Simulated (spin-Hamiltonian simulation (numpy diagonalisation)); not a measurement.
# Magnetometry of isolated spins: a spin-3/2 vacancy

Computed from a spin Hamiltonian for a spin-3/2 vacancy in a powder, as isolated centres without exchange between them. Spin S = 3/2; g = 2.0025; D = −64.3 MHz. χ is taken as moment over field at 0.1 T.

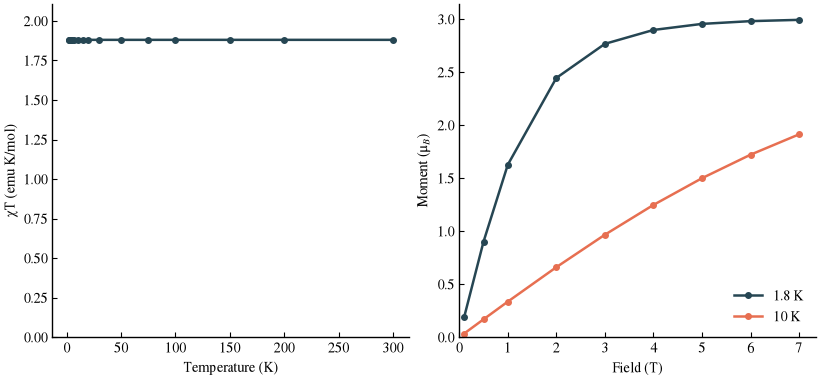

At 300 K χT is 1.880 emu K/mol, an effective moment of 3.88 μ_B. Free spins with S = 3/2 and these g values give the same: N_A μ_B² g² S(S + 1)/3k_B = 1.880. Down to 1.8 K it stays within 1 % of that value: Curie's law holds. At 1.8 K and 7 T the moment is 2.99 μ_B, close to the saturation value g S = 3.00 μ_B.
